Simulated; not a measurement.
**An O vacancy in corundum Al2O3, 119 atoms, charge +2**

Wanted: path and barrier of the jump (PBEsol and HSE06).

Program: an electronic-structure code, PAW, plane waves. These are calculated values, not measurements.

## (1) Starting point

119 atoms (48 Al, 71 O); a = 9.548 Å, b = 9.548 Å, c = 13.014 Å, α = 90.00°, β = 90.00°, γ = 120.00°. All atoms were shaken off their sites by about 0.02 Å along each axis; atoms next to an added one may be pushed further to make room. Defect site 1: (0.680, 0.514, 0.583).

Plan of the steps: (2) PBEsol relaxation at the single k point (¼, ¼, ¼), on 1 × NVIDIA H100 80GB HBM3 with 4 threads of AMD EPYC 7R13; (3) HSE06 single point at the single k point (¼, ¼, ¼), on 1 × NVIDIA H100 80GB HBM3 with 4 threads of AMD EPYC 7R13; (4) PBEsol band at the single k point (¼, ¼, ¼), on 1 × NVIDIA H100 80GB HBM3 with 4 threads of AMD EPYC 7R13; (5) HSE06 single point at the single k point (¼, ¼, ¼), on 1 × NVIDIA H100 80GB HBM3 with 4 threads of AMD EPYC 7R13.

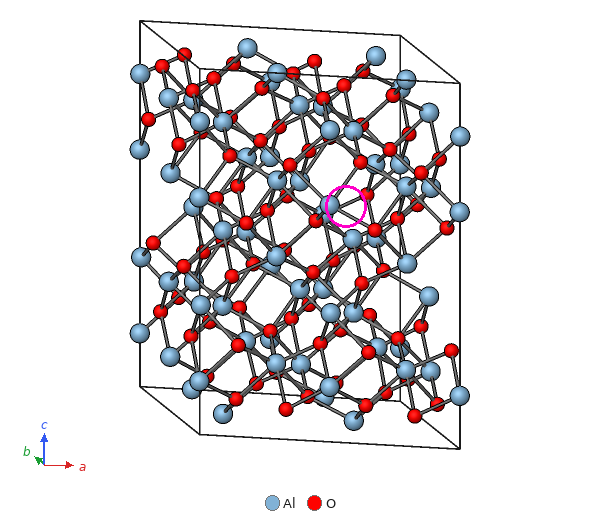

The starting cell, seen slightly off an axis (aluminium light blue, oxygen red). Rings mark the defect. Atoms on faces are repeated.

## (2) Relaxation of the positions (PBEsol)

File in.yaml:

```yaml
crystal:
  lattice:
    - [9.547862, 0.000000, 0.000000]
    - [-4.773931, 8.268691, 0.000000]
    - [0.000000, 0.000000, 13.013576]
  atoms:
    - { symbol: Al, position: [0.330770, 0.161404, 0.186629] }
    - { symbol: Al, position: [0.330268, 0.664789, 0.181253] }
    - { symbol: Al, position: [0.831336, 0.170279, 0.187443] }
    - { symbol: Al, position: [0.835545, 0.666858, 0.184113] }
    - { symbol: Al, position: [0.167162, 0.337261, 0.018916] }
    - { symbol: Al, position: [0.161782, 0.834076, 0.021219] }
    - { symbol: Al, position: [0.669317, 0.336261, 0.020431] }
    - { symbol: Al, position: [0.669466, 0.832042, 0.020276] }
    - { symbol: Al, position: [0.165041, 0.332946, 0.315164] }
    - { symbol: Al, position: [0.169461, 0.836486, 0.315613] }
    - { symbol: Al, position: [0.668557, 0.335012, 0.316195] }
    - { symbol: Al, position: [0.666237, 0.836140, 0.315437] }
    - { symbol: Al, position: [0.167989, 0.339100, 0.519914] }
    - { symbol: Al, position: [0.167189, 0.832560, 0.520149] }
    - { symbol: Al, position: [0.664199, 0.331892, 0.517626] }
    - { symbol: Al, position: [0.666303, 0.835991, 0.518036] }
    - { symbol: Al, position: [0.005156, 0.002316, 0.353529] }
    - { symbol: Al, position: [0.995400, 0.497299, 0.352309] }
    - { symbol: Al, position: [0.504153, 0.001991, 0.351792] }
    - { symbol: Al, position: [0.499918, 0.501244, 0.352117] }
    - { symbol: Al, position: [0.998644, 0.997209, 0.146084] }
    - { symbol: Al, position: [0.001701, 0.500047, 0.147059] }
    - { symbol: Al, position: [0.500713, 0.003724, 0.149696] }
    - { symbol: Al, position: [0.502901, 0.497878, 0.146481] }
    - { symbol: Al, position: [0.998481, 0.997642, 0.648028] }
    - { symbol: Al, position: [0.004035, 0.503137, 0.648634] }
    - { symbol: Al, position: [0.499537, 0.998599, 0.647669] }
    - { symbol: Al, position: [0.499721, 0.499412, 0.646965] }
    - { symbol: Al, position: [0.001623, 0.002015, 0.854392] }
    - { symbol: Al, position: [0.996383, 0.500923, 0.853911] }
    - { symbol: Al, position: [0.500653, 0.000359, 0.851935] }
    - { symbol: Al, position: [0.498125, 0.500363, 0.854603] }
    - { symbol: Al, position: [0.336839, 0.170040, 0.685670] }
    - { symbol: Al, position: [0.333650, 0.666489, 0.683256] }
    - { symbol: Al, position: [0.832231, 0.165765, 0.689245] }
    - { symbol: Al, position: [0.825900, 0.661182, 0.685445] }
    - { symbol: Al, position: [0.333926, 0.169466, 0.478539] }
    - { symbol: Al, position: [0.332661, 0.667037, 0.480981] }
    - { symbol: Al, position: [0.835264, 0.165065, 0.479032] }
    - { symbol: Al, position: [0.832416, 0.670322, 0.482555] }
    - { symbol: Al, position: [0.336383, 0.165997, 0.980127] }
    - { symbol: Al, position: [0.336222, 0.663758, 0.982373] }
    - { symbol: Al, position: [0.831717, 0.164737, 0.981776] }
    - { symbol: Al, position: [0.829155, 0.662374, 0.980864] }
    - { symbol: Al, position: [0.166791, 0.334899, 0.816869] }
    - { symbol: Al, position: [0.165999, 0.830696, 0.812853] }
    - { symbol: Al, position: [0.667828, 0.335781, 0.812476] }
    - { symbol: Al, position: [0.663097, 0.828728, 0.815151] }
    - { symbol: O, position: [0.148489, 0.999053, 0.249888] }
    - { symbol: O, position: [0.152688, 0.499682, 0.248725] }
    - { symbol: O, position: [0.648587, 0.996166, 0.250834] }
    - { symbol: O, position: [0.655131, 0.496436, 0.247480] }
    - { symbol: O, position: [0.334375, 0.009644, 0.081052] }
    - { symbol: O, position: [0.336148, 0.516086, 0.084865] }
    - { symbol: O, position: [0.829674, 0.013511, 0.081929] }
    - { symbol: O, position: [0.831492, 0.512778, 0.081008] }
    - { symbol: O, position: [0.001690, 0.151184, 0.249198] }
    - { symbol: O, position: [0.999318, 0.650621, 0.250396] }
    - { symbol: O, position: [0.498384, 0.152160, 0.249114] }
    - { symbol: O, position: [0.502094, 0.654996, 0.251821] }
    - { symbol: O, position: [0.351206, 0.348764, 0.251160] }
    - { symbol: O, position: [0.347409, 0.849540, 0.248799] }
    - { symbol: O, position: [0.840775, 0.344020, 0.250464] }
    - { symbol: O, position: [0.846930, 0.848736, 0.248250] }
    - { symbol: O, position: [0.177873, 0.165612, 0.082658] }
    - { symbol: O, position: [0.181032, 0.667729, 0.078925] }
    - { symbol: O, position: [0.675972, 0.164244, 0.084704] }
    - { symbol: O, position: [0.676894, 0.667021, 0.080640] }
    - { symbol: O, position: [0.183629, 0.016719, 0.582994] }
    - { symbol: O, position: [0.183388, 0.517302, 0.584371] }
    - { symbol: O, position: [0.676038, 0.010471, 0.584363] }
    - { symbol: O, position: [0.166279, 0.180179, 0.415594] }
    - { symbol: O, position: [0.170613, 0.681847, 0.416549] }
    - { symbol: O, position: [0.665385, 0.182524, 0.416111] }
    - { symbol: O, position: [0.669047, 0.682129, 0.414298] }
    - { symbol: O, position: [0.016096, 0.335469, 0.416507] }
    - { symbol: O, position: [0.011950, 0.829133, 0.415305] }
    - { symbol: O, position: [0.512460, 0.333317, 0.420362] }
    - { symbol: O, position: [0.516652, 0.833118, 0.415682] }
    - { symbol: O, position: [0.014980, 0.179277, 0.917287] }
    - { symbol: O, position: [0.012171, 0.680460, 0.917720] }
    - { symbol: O, position: [0.516706, 0.183173, 0.915010] }
    - { symbol: O, position: [0.515308, 0.680539, 0.917375] }
    - { symbol: O, position: [0.000156, 0.347262, 0.747289] }
    - { symbol: O, position: [0.998217, 0.847066, 0.750478] }
    - { symbol: O, position: [0.499647, 0.345256, 0.750480] }
    - { symbol: O, position: [0.499563, 0.845092, 0.750686] }
    - { symbol: O, position: [0.489533, 0.323786, 0.081150] }
    - { symbol: O, position: [0.483251, 0.819064, 0.082432] }
    - { symbol: O, position: [0.986321, 0.318971, 0.080424] }
    - { symbol: O, position: [0.988920, 0.820559, 0.083375] }
    - { symbol: O, position: [0.485163, 0.168328, 0.581847] }
    - { symbol: O, position: [0.490004, 0.670382, 0.584128] }
    - { symbol: O, position: [0.987849, 0.164981, 0.582505] }
    - { symbol: O, position: [0.988963, 0.664576, 0.580917] }
    - { symbol: O, position: [0.332107, 0.314869, 0.584547] }
    - { symbol: O, position: [0.333898, 0.819768, 0.584758] }
    - { symbol: O, position: [0.833063, 0.319317, 0.582034] }
    - { symbol: O, position: [0.828814, 0.814260, 0.581908] }
    - { symbol: O, position: [0.316693, 0.483658, 0.415798] }
    - { symbol: O, position: [0.314560, 0.984354, 0.415457] }
    - { symbol: O, position: [0.817876, 0.488457, 0.417223] }
    - { symbol: O, position: [0.820396, 0.986429, 0.419750] }
    - { symbol: O, position: [0.314860, 0.330406, 0.915949] }
    - { symbol: O, position: [0.321114, 0.834470, 0.916773] }
    - { symbol: O, position: [0.819707, 0.333271, 0.916048] }
    - { symbol: O, position: [0.818280, 0.833722, 0.916718] }
    - { symbol: O, position: [0.347563, 0.002217, 0.749903] }
    - { symbol: O, position: [0.348088, 0.500110, 0.751701] }
    - { symbol: O, position: [0.852389, 0.004350, 0.748938] }
    - { symbol: O, position: [0.845219, 0.497670, 0.747968] }
    - { symbol: O, position: [0.150730, 0.150643, 0.748297] }
    - { symbol: O, position: [0.155831, 0.655000, 0.747116] }
    - { symbol: O, position: [0.652952, 0.150267, 0.750704] }
    - { symbol: O, position: [0.650834, 0.655339, 0.752829] }
    - { symbol: O, position: [0.165826, 0.485454, 0.916097] }
    - { symbol: O, position: [0.167259, 0.985499, 0.915350] }
    - { symbol: O, position: [0.665424, 0.482866, 0.917093] }
    - { symbol: O, position: [0.667734, 0.987240, 0.917605] }
  symmetry: { detect: false }
kpoints:
  mp_grid: { grid: [1, 1, 1], shift: [0.25, 0.25, 0.25] }
hamiltonian:
  xc: pbesol
total_charge: 2
scf:
  occupations: { method: fermi_dirac, width: 0.01 }
relax:
  f_tol: 0.03
  max_steps: 80
  escape_saddle: false
  adjacent_minimum: "off"
output:
  forces: true
  eigenvalues: true
  populations: true
  charged_corrections: { epsilon: 10 }
```

Command:

```console
> dft run in.yaml --threads 4 --pin off --max-ram 61750MiB --runs-dir r --events-out ev --progress --plain --backend cuda --devices 0, --max-vram 37GiB
```

What it wrote:

```text
Pseudopotentials: kind: paw
Functional definition: PBEsol
  exchange = pbesol_x
  correlation = pbesol_c
Crystal: 119 atoms, lattice volume = 1027.400 Å³
Basis set: ecut = 420 eV, 20023 PW (Γ), exchange–correlation on 128×128×180 points (8 copies of the dense FFT grid, shifted against one another)
Bands: 403, of which v1, the nominal top of the filled ones, is band 284 counted from 1 (283 counted from 0)
Symmetry: 1 space group operations
k-points: 1
Non-local potential: Al, projectors of the file, l = 0: 2, l = 1: 2, l = 2: 1
Non-local potential: O, projectors of the file, l = 0: 2, l = 1: 2, l = 2: 1
PAW form: soft (Blöchl's): semilocal exchange-correlation on the pseudo side does not see the compensation charge
PAW frozen core: Al, regenerated for the run's functional, and the local potential with it (the file was generated under x = pbe(κ = 0.804, μ = 0.2195149727645171), c = pbe(β = 0.06672455060314922))
PAW frozen core: O, regenerated for the run's functional, and the local potential with it (the file was generated under x = pbe(κ = 0.804, μ = 0.2195149727645171), c = pbe(β = 0.06672455060314922))
PAW one-centre angular grid: Al, 110 points (default); XC on 64 Gauss nodes
PAW one-centre angular grid: O, 110 points (default); XC on 64 Gauss nodes
Initial density: superposition of atomic densities (neutral atoms scaled as one to the charged cell's electrons: chi_scale 0, normalization atom), corrected by the library's trained network
Initial wavefunctions: pseudopotential atomic-orbital guess
Functional: x = pbesol(κ = 0.804, μ = 0.12345679012345678), c = pbesol(β = 0.046)
SCF iter   1: F=—  HF=-65199.766728 eV  |F-HF|=—  |Δ(HF+E_count)|=         —  Δρ=1.32e-2  dr2=7.97e0  ethr=1.77e-3  ⟨swp⟩=6.0  Hψ=1763  notcnv=0  defer=95
preconditioner: auto → Resta (q_TF=auto, 2.472 Å⁻¹)  ε∞=3.6  [insulator: Δε(μ)=2.481 eV  Ē_g=17.143 eV  σ=0.010 eV  W_gap=1.00  n_scr=250 (ndim 8)  ℏωp=27.6 eV  f_vac=0.000  D(μ)=0.00/eV (n_scr^D=0)  ε∞_Penn≈3.6]
SCF iter   2: F=—  HF=-65197.747686 eV  |F-HF|=—  |Δ(HF+E_count)|=    2.02e0  Δρ=6.94e-3  dr2=2.09e0  ethr=1.40e-3  ⟨swp⟩=3.0  Hψ=472  notcnv=0  defer=115
[... 9 lines of SCF cycles left out ...]
SCF iter  12: F=—  HF=-65197.174045 eV  |F-HF|=—  |Δ(HF+E_count)|=   4.36e-6  Δρ=2.82e-5  dr2=3.21e-5  ethr=1.58e-8  ⟨swp⟩=2.0  Hψ=290  notcnv=0  defer=114
SCF iter  13: F=-65197.174043 eV  HF=-65197.174043 eV  |F-HF|=9.31e-8  |Δ(HF+E_count)|=   2.12e-6  Δρ=2.31e-6  dr2=1.11e-7  ethr=3.96e-9  ⟨swp⟩=18.0  Hψ=2552  notcnv=0
SCF 1 converged in 13 iterations: F = -65197.174043 eV  dr2 = 1.11e-7
relax step   1: F+E_penalty+E_count = -65197.17404323 eV  Δ(F+E_penalty+E_count) = +0.000e0 eV  max|allowed force component| = 3.601e0 eV/Å  Δτ_max = 0.0000 Å  (13 SCF iters, dr2 threshold 2.25e-5 eV, accepted)
[... 9 lines left out ...]
relax step   2: F+E_penalty+E_count = -65200.36143445 eV  Δ(F+E_penalty+E_count) = -3.187e0 eV  max|allowed force component| = 2.061e0 eV/Å  Δτ_max = 0.1527 Å  (6 SCF iters, dr2 threshold 1.00e-4 eV, accepted)
[... 1 line left out ...]
relax step   3: F+E_penalty+E_count = -65201.68726942 eV  Δ(F+E_penalty+E_count) = -1.326e0 eV  max|allowed force component| = 8.119e-1 eV/Å  Δτ_max = 0.2000 Å  (6 SCF iters, dr2 threshold 1.00e-4 eV, accepted)
[... 7 lines left out ...]
relax step   4: F+E_penalty+E_count = -65201.91946451 eV  Δ(F+E_penalty+E_count) = -2.322e-1 eV  max|allowed force component| = 1.297e-1 eV/Å  Δτ_max = 0.0488 Å  (5 SCF iters, dr2 threshold 1.00e-4 eV, accepted)
[... 7 lines left out ...]
relax step   5: F+E_penalty+E_count = -65201.92644438 eV  Δ(F+E_penalty+E_count) = -6.980e-3 eV  max|allowed force component| = 1.648e-2 eV/Å  Δτ_max = 0.0065 Å  (5 SCF iters, dr2 threshold 1.05e-6 eV, accepted)
[... 6 lines left out ...]
relax step   6: F+E_penalty+E_count = -65201.92644484 eV  Δ(F+E_penalty+E_count) = -4.545e-7 eV  max|allowed force component| = 1.650e-2 eV/Å  Δτ_max = 0.0000 Å  (3 SCF iters, accepted)
SCF converged after 3 iterations
Free energy (F): -65201.926445 eV
Harris-Foulkes:  -65201.926445 eV  (|F-HF|=1.07e-9)
Internal energy: -65201.926445 eV  (E = F + TS)
E sigma→0 (E₀):  -65201.926445 eV
Fermi energy:    9.290085 eV
--- Per-component energies (eV) ---
  E_band       = 640.474917
  E_kinetic    = 13927.027319
  E_local      = -23914.866486  (includes V_loc(G=0)·N_el)
  E_nonlocal   = 3866.368746
  E_hartree    = 8854.574786
  E_xc         = -7176.034446
  E_vxc        = -8190.095760  (∫ρ·V_xc dr)
  E_paw        = -32685.767879  (= ΣΔE_a)
  E_vpaw       = -2757.286785  (= ΣTr[D̂ρ^β])
  E_aug_tail   = 0.178923  (compensation charges beyond the density's cutoff)
  E_ewald      = -28076.831524
  E_core_change = 3.424115  (= ΣΔE_core)
  E_smearing   = -0.000000  (= −TS)
  E_closure    = -0.000000  (closes the sum)
  E_deformation_potential = 36.971296  (in the stress; not in F)
  Σ components = -65201.926445   (vs F -65201.926445, Δ=0.00e0)
--- Forces (eV/Å), atoms counted from 1 ---
  atom   1  Al     0.00146482    -0.00050725     0.00224888
  atom   2  Al    -0.00146606     0.00057480     0.00075662
[... 8 atoms left out ...]
  atom  11  Al    -0.00265996     0.00289626     0.01033100
[... 3 atoms left out ...]
  atom  15  Al     0.00293243     0.00421270     0.01133894
[... 4 atoms left out ...]
  atom  20  Al     0.00622437    -0.00282650     0.00964510
[... 7 atoms left out ...]
  atom  28  Al     0.00029937     0.00283061    -0.01650058
[... 1 atom left out ...]
  atom  30  Al    -0.00275884    -0.00125001    -0.01163889
[... 1 atom left out ...]
  atom  32  Al     0.00404402    -0.00224507    -0.01032747
[... 3 atoms left out ...]
  atom  36  Al    -0.00157022    -0.00332784    -0.00714996
[... 3 atoms left out ...]
  atom  40  Al    -0.00364085    -0.00166265     0.00415619
[... 6 atoms left out ...]
  atom  47  Al    -0.00517569     0.00150727    -0.01083612
[... 30 atoms left out ...]
  atom  78  O     -0.00404624     0.00043157    -0.00787402
[... 7 atoms left out ...]
  atom  86  O      0.00286364    -0.00306187     0.01057077
[... 8 atoms left out ...]
  atom  95  O      0.00624347    -0.00392027     0.00067675
[... 3 atoms left out ...]
  atom  99  O     -0.00303668     0.00745899     0.00150789
[... 2 atoms left out ...]
  atom 102  O      0.00310893     0.00022327    -0.00554046
[... 12 atoms left out ...]
  atom 115  O     -0.00272541     0.00068548     0.00675906
[... 4 atoms left out ...]
  max |Σ_I F_I| component: 1.14e-5 eV/Å
--- Charged-cell corrections in eV (Makov–Payne, q = +2.000 e, ε = 10.000) ---
  F (periodic)     = -65201.926445  (uncorrected; the corrections below are reported, never added to it)
  E_corr1          = +0.773591  (monopole, q²α_M/2εL)
  F Makov-Payne    = -65201.152854  (F + E_corr1; no measured alignment; for a localised charge, not one spread in a band: unchecked)
--- Band table (eV) ---
  k-point 0: bands = [... 272 lower levels ..., "7.1187", "7.1564", "7.1652", "7.1976", "7.2282", "7.2379", "7.2472", "7.2796", "7.3348", "7.3497", "7.3708", "7.4475", "11.1327", "14.4230", "14.5658", "14.9826", "15.3448", "15.4476", "15.5967", "15.8460", "15.9767", "16.0784", "16.3373", "16.5781", ... 107 higher levels ...]
--- Relaxed structure (6 steps of the walk, 6 accepted, 0 SCFs on fresh bases) ---
  F+E_penalty+E_count = -65201.92644484 eV   max|allowed force component| = 1.650e-2 eV/Å
  atoms:
    - { symbol: Al, position: [0.3338238812165937, 0.166915126494594, 0.18464578753095784] }
    - { symbol: Al, position: [0.33439083977918327, 0.6663004195930956, 0.18534975115106966] }
[... 12 atoms left out ...]
    - { symbol: Al, position: [0.6643641224700438, 0.30645130305272716, 0.5066287166645977] }
[... 12 atoms left out ...]
    - { symbol: Al, position: [0.4730843912253591, 0.49778089218186855, 0.6597571318761054] }
[... 7 atoms left out ...]
    - { symbol: Al, position: [0.8459649097413227, 0.6816270659071355, 0.6949322084326159] }
[... 3 atoms left out ...]
    - { symbol: Al, position: [0.8482162236059057, 0.6793663661972251, 0.47143583560628616] }
[... 37 atoms left out ...]
    - { symbol: O, position: [0.5179898512426454, 0.33379091995266724, 0.4207067159436808] }
[... 16 atoms left out ...]
    - { symbol: O, position: [0.9729227647399796, 0.6605755645847753, 0.5822519490473423] }
[... 3 atoms left out ...]
    - { symbol: O, position: [0.8270972475425631, 0.8062306984227918, 0.5841091586742315] }
[... 2 atoms left out ...]
    - { symbol: O, position: [0.8160180321210605, 0.48423237496124244, 0.42124919747413003] }
[... 12 atoms left out ...]
    - { symbol: O, position: [0.6508454943527179, 0.6494409030460239, 0.7451242044815939] }
[... 4 atoms left out; the next input holds them all, rounded ...]
--- Löwdin populations: 119 sites ---
  site symbol       q [e]
     0     Al      1.7254
     1     Al      1.7240
[... 12 atoms left out ...]
    14     Al      1.7091
[... 12 atoms left out ...]
    27     Al      1.7092
[... 7 atoms left out ...]
    35     Al      1.7049
[... 3 atoms left out ...]
    39     Al      1.7051
[... 37 atoms left out ...]
    77      O      6.7598
[... 16 atoms left out ...]
    94      O      6.7555
[... 3 atoms left out ...]
    98      O      6.7554
[... 2 atoms left out ...]
   101      O      6.7515
[... 12 atoms left out ...]
   114      O      6.7515
[... 4 atoms left out ...]
  spilling = 0.008037 (of n_electrons = 568.000000)
```

Run time: 15 s. Hardware: 1 × NVIDIA H100 80GB HBM3 with 4 threads of AMD EPYC 7R13, shared host; peak host memory 1.2 GiB.

Step by step:

| accepted step | energy change (eV) | largest force component (eV/Å) | SCF cycles |
| --- | --- | --- | --- |
| 1 | 0.000 | 3.601 | 13 |
| 2 | -3.187 | 2.061 | 6 |
| 3 | -4.513 | 0.812 | 6 |
| 4 | -4.745 | 0.130 | 5 |
| 5 | -4.752 | 0.016 | 5 |
| 6 | -4.752 | 0.017 | 3 |

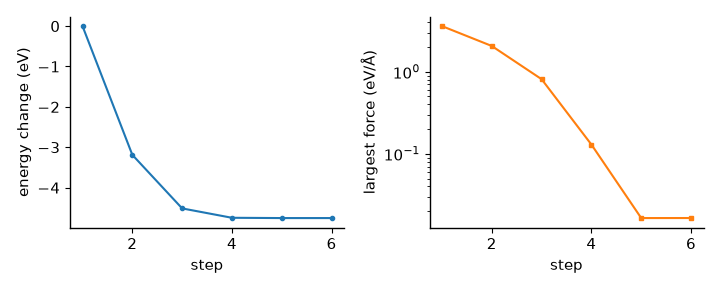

Energy and largest force component along the relaxation.

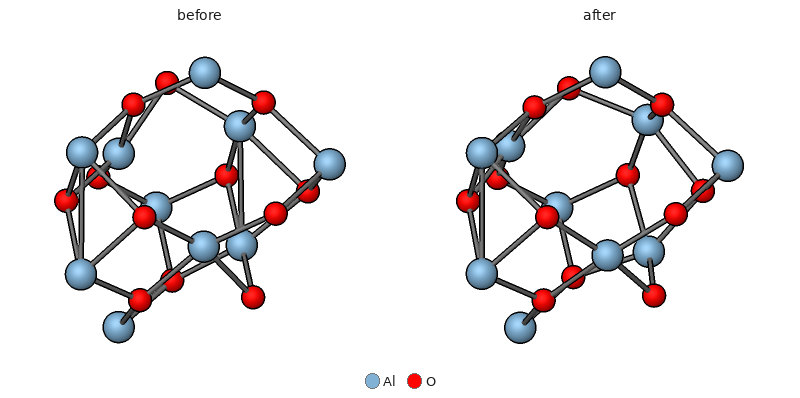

The atoms within about 4 Å of the defect, before and after.

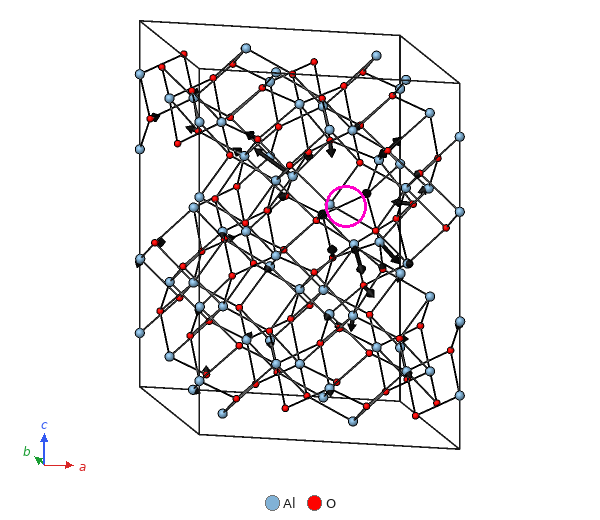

The relaxed cell; black arrows show the larger shifts of the atoms, drawn 6 times longer.

The shell about the vacant site (Å):

| atom | before (Å) | after (Å) | own shift (Å) |
| --- | --- | --- | --- |
| Al28 | 1.856 | 2.152 | 0.298 |
| Al15 | 1.871 | 2.153 | 0.283 |
| Al36 | 1.929 | 2.155 | 0.229 |
| Al40 | 1.973 | 2.157 | 0.195 |
| O99 | 2.485 | 2.419 | 0.076 |
| O95 | 2.552 | 2.419 | 0.139 |
| O115 | 2.675 | 2.561 | 0.115 |
| O102 | 2.602 | 2.563 | 0.063 |

Top filled level 7.447 eV, lowest empty level 11.133 eV: 3.69 eV apart at the single k point (¼, ¼, ¼). This point lies off Γ, so the spacing can exceed the gap by much.

[end of part 1 of 4]
